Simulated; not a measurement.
# What a change does: geometry relaxation on SnBr$_{2}$

System: SnBr$_{2}$, multiplicity 3.
Method of run 1: UKS r2SCAN-D4/def2-TZVP.

The geometry: r2SCAN-D4/def2-TZVP start. Text and figures count atoms from 1; the logs count them from 0 in places.

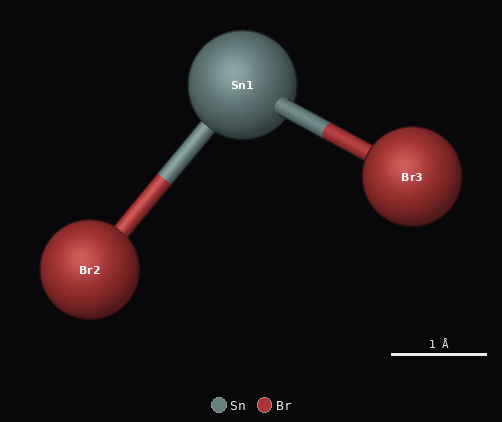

Figure 1. The input geometry (ball-and-stick view, seen at a tilt; atoms are numbered from 1 in the order of the input). Sticks mark near contacts. Bond lengths as drawn: Br–Sn 2.52 Å.

**Input file, run 1**
```yaml
crystal:
  periodic: [false, false, false]
  atoms:
    - {symbol: Sn, position_ang: [-0.492666, 0.444567, 0.864141]}
    - {symbol: Br, position_ang: [0.278448, -1.923464, 0.461428]}
    - {symbol: Br, position_ang: [0.214219, 1.478887, -1.325570]}
basis:
  gaussian: {orbitals: def2-TZVP}
magnetization: {spin_polarized: true, initial_magnetization: 2}
hamiltonian: {xc: r2scan, dispersion: d4}
scf: {lower_state_search: "off"}
output: {orbitals: {seedname: orbitals}}
relax: {f_tol: 0.02, max_steps: 100}
```

Command:
```bash
dft run in.yaml --threads 4 --pin off --events-out ev --progress --plain --max-ram 3916MiB
```

Hardware: 4 threads of Arm Neoverse V2, 23 GiB of memory available, shared host.

**Output, shortened to warnings, some set-up lines, iterations and results (run 1)**
```
[...]
mean field evaluation 1: about -145925.9012 eV, gradient 9.3e0 eV
mean field evaluation 2: about -145925.3972 eV, gradient 1.3e1 eV
mean field evaluation 4: about -145926.3786 eV, gradient 1.2e0 eV
mean field evaluation 8: about -145926.3375 eV, gradient 3.9e-2 eV
mean field evaluation 16: about -145926.3375 eV, gradient 7.4e-4 eV
relax step   1: F+E_penalty+E_count = -145926.36005870 eV  Δ(F+E_penalty+E_count) = +0.000e0 eV  max|allowed force component| = 4.402e-1 eV/Å  Δτ_max = 0.0000 Å  (19 SCF …
relax step   2: F+E_penalty+E_count = -145926.47506417 eV  Δ(F+E_penalty+E_count) = -1.150e-1 eV  max|allowed force component| = 2.506e-1 eV/Å  Δτ_max = 0.1950 Å  (26 SCF …
mean field evaluation 32: about -145926.4902 eV, gradient 4.0e0 eV
relax step   3: F+E_penalty+E_count = -145926.49055901 eV  Δ(F+E_penalty+E_count) = -1.549e-2 eV  max|allowed force component| = 4.385e-2 eV/Å  Δτ_max = 0.0792 Å  (21 SCF …
relax step   4: F+E_penalty+E_count = -145926.49120427 eV  Δ(F+E_penalty+E_count) = -6.453e-4 eV  max|allowed force component| = 9.601e-3 eV/Å  Δτ_max = 0.0165 Å  (22 SCF …
Total energy: -145926.49121950 eV, -5362.6996397884 hartree
Atom 0 at    -0.380215     0.343094     0.666900 Å, force    -0.001773     0.001600     0.003110 eV/Å
Atom 1 at     0.226290    -2.088206     0.673223 Å, force     0.001053    -0.009601     0.003067 eV/Å
Atom 2 at     0.153925     1.745103    -1.340124 Å, force     0.000721     0.008000    -0.006177 eV/Å
Dipole moment:    -0.129580     0.116930     0.227286 e Å
Checks for a lower state left out: stability, starts, cluster_reference, orbital_swaps, neighbouring_geometries, increment
```

The input of run 2 differs as follows (lines with − go, lines with + come):
```diff
-magnetization: {spin_polarized: true, initial_magnetization: 2}
+total_charge: 1
+magnetization: {spin_polarized: true, initial_magnetization: 1}
```

Predict how the results change.

The two differ by one electron: with each relaxed, removing it changes the energy by 6.99 eV. The HOMO goes from −4.48 to −12.81 eV. The LUMO goes from −6.10 to −11.65 eV. Where the LUMO lies below the HOMO, the two belong to different spins, or the levels aren't filled from the bottom.

**Output, shortened to warnings, some set-up lines, iterations and results (run 2)**
```
[...]
mean field evaluation 1: about -145914.8163 eV, gradient 2.6e1 eV
mean field evaluation 2: about -145879.8976 eV, gradient 7.9e1 eV
mean field evaluation 4: about -145918.9956 eV, gradient 7.1e0 eV
mean field evaluation 8: about -145919.2737 eV, gradient 1.1e-1 eV
mean field evaluation 16: about -145919.2738 eV, gradient 5.1e-4 eV
relax step   1: F+E_penalty+E_count = -145919.29521005 eV  Δ(F+E_penalty+E_count) = +0.000e0 eV  max|allowed force component| = 1.039e0 eV/Å  Δτ_max = 0.0000 Å  (19 SCF …
relax step   2: F+E_penalty+E_count = -145919.48494538 eV  Δ(F+E_penalty+E_count) = -1.897e-1 eV  max|allowed force component| = 2.231e-1 eV/Å  Δτ_max = 0.1947 Å  (26 SCF …
mean field evaluation 32: about -145919.5016 eV, gradient 3.4e0 eV
relax step   3: F+E_penalty+E_count = -145919.49801614 eV  Δ(F+E_penalty+E_count) = -1.307e-2 eV  max|allowed force component| = 3.548e-2 eV/Å  Δτ_max = 0.0634 Å  (22 SCF …
relax step   4: F+E_penalty+E_count = -145919.49870006 eV  Δ(F+E_penalty+E_count) = -6.839e-4 eV  max|allowed force component| = 2.153e-2 eV/Å  Δτ_max = 0.0205 Å  (23 SCF …
relax step   5: F+E_penalty+E_count = -145919.49874119 eV  Δ(F+E_penalty+E_count) = -4.113e-5 eV  max|allowed force component| = 8.119e-4 eV/Å  Δτ_max = 0.0014 Å  (16 SCF …
Total energy: -145919.49875306 eV, -5362.4426713861 hartree
Atom 0 at    -0.368342     0.332380     0.646075 Å, force    -0.000463     0.000418     0.000812 eV/Å
Atom 1 at     0.219314    -2.027782     0.654713 Å, force     0.000240    -0.000678    -0.000160 eV/Å
Atom 2 at     0.149029     1.695392    -1.300789 Å, force     0.000223     0.000260    -0.000652 eV/Å
Dipole moment:    -0.192237     0.173469     0.337186 e Å
Checks for a lower state left out: stability, starts, cluster_reference, orbital_swaps, neighbouring_geometries, increment
```

**The two runs side by side**

| quantity | run 1 | run 2 |
| --- | --- | --- |
| outcome | converged | converged |
| total energy (hartree) | −5362.699640 | −5362.442671 |
| HOMO (eV) | −4.48 | −12.81 |
| LUMO (eV) | −6.10 | −11.65 |
| dipole moment (D) | 1.38 | – |
| ⟨S²⟩ | 2.007 | 0.757 |
| largest force (eV/Å) | 0.010 | 0.001 |
| basis functions | 146 | 146 |
| wall time (shared host) | 15 s | 18 s |
